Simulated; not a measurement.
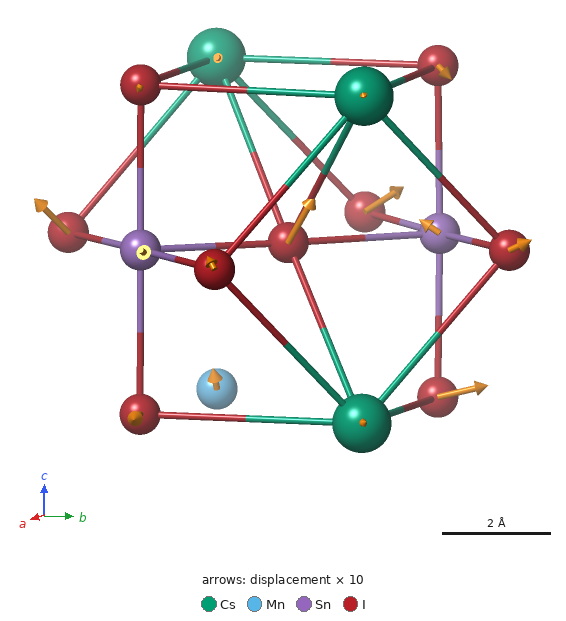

A relaxation of a defect cell of composition Cs₇MnSn₈I₂₄ (cell charge −1). The starting structure is drawn; orange arrows show the displacements, 10 times their true length.

The picture is a ball-and-stick view of the atoms within 5.0 Å of the atom that moves most (axes of the larger cell on standard axes (2 times the calculation's cell)), seen slightly off an axis.

These are results of DFT, PBEsol, PAW, plane waves, not measurements. (plane-wave cutoff 420 eV; k-point mesh 1 × 1 × 1; mesh shifted by (0.25, 0.25, 0.25); collinear spin; atoms relaxed in a fixed cell; force threshold 0.03 eV/Å; at most 80 steps)

### What did the optimiser do to the structure, and how much energy did it gain?

An I atom moves most: 0.11 Å roughly along [0 1 2]. By element the largest moves are I 0.11 Å, Sn 0.05 Å, Mn 0.05 Å, Cs 0.04 Å. The lattice vectors keep their values. Among the contacts that change: Cs–I 4.375 → 4.274 Å, I–Sn 3.127 → 3.071 Å, I–Sn 3.035 → 3.092 Å, I–Sn 3.142 → 3.091 Å. Among the angles between lasting bonds that change: Sn–I–Sn 178.9° → 176.5°, Cs–I–Sn 89.1° → 91.5°, Cs–I–Sn 89.8° → 92.0°. After 2 geometry steps the energy has fallen by 0.114 eV per cell of the calculation. Largest force component: 0.22 eV/Å at the start, 0.014 eV/Å at the end.

Limits of the set-up: the cell is charged, on a uniform background, and energies carry no finite-size correction.

Timing: the PBEsol relaxation behind this (40 atoms in its input) needed 6.1 s of wall time on one NVIDIA GB200 GPU, with 8 threads of Arm Neoverse V2. The command was `dft run in.yaml --threads 8 --pin off --max-ram 118750MiB --runs-dir r --events-out ev --progress --plain --backend cuda --devices 0, --max-vram 170GiB`. The host was shared, so the time is rough. The program was a development build.
